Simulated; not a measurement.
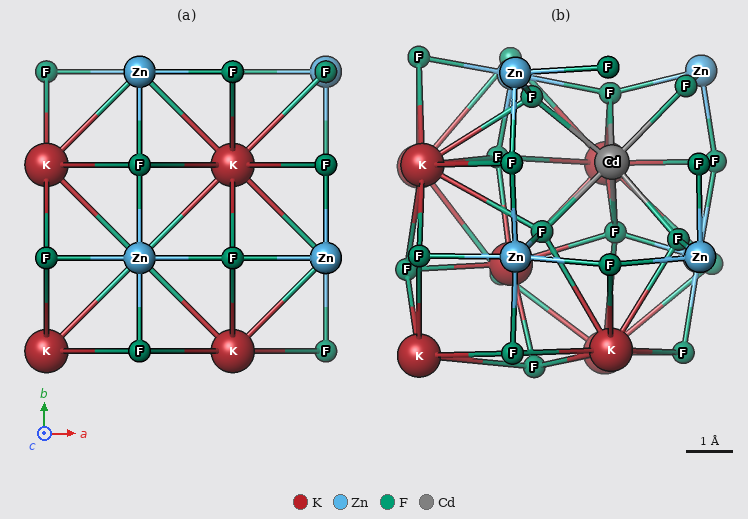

Left: perfect KZnF₃. Right: the same region with a pair of point defects, after relaxing the atoms in a supercell of 40 sites. The picture is a ball-and-stick view of the atoms within 5.1 Å of one point, seen along the c axis.

All numbers below come from DFT, PBEsol, PAW, plane waves. (plane-wave cutoff 420 eV; k-point mesh 1 × 1 × 1; mesh shifted by (0.25, 0.25, 0.25); no spin polarisation) Fermi-Dirac smearing of 0.01 eV. The axes drawn are those of the host's conventional cell.

Q: What kind of defect was made?

A: A potassium atom is replaced by cadmium and a zinc atom is replaced by potassium, the two sites 3.5 Å apart.

The charge state of the cell is 0.

Q: How does the lattice respond?

A: In the host the K atom has 12 F at 2.87 Å; the Cd atom ends with 6 F at 2.23 to 2.35 Å. In the host the Zn atom has 6 F at 2.03 Å; the K atom ends with 6 F at 2.32 to 2.42 Å. Of the host's atoms, a fluorine atom moves furthest from its site, by 0.89 Å. The Cd atom itself moves 0.39 Å from where it was put. The K atom itself moves 0.14 Å from where it was put.

Limits of the set-up: the periodic images lie only 8.1 Å apart, so the values are limited by the cell's size.

Cost: the run behind this (40 atoms in its input, 3 SCF iterations) took 7.8 s of wall time on one NVIDIA GB300 GPU, with 8 threads of Arm Neoverse V2. The command was `dft run in.yaml --threads 8 --pin off --max-ram 118750MiB --runs-dir r --events-out ev --progress --plain --backend cuda --devices 0,`. The machine was shared with other jobs. The program was a development build.
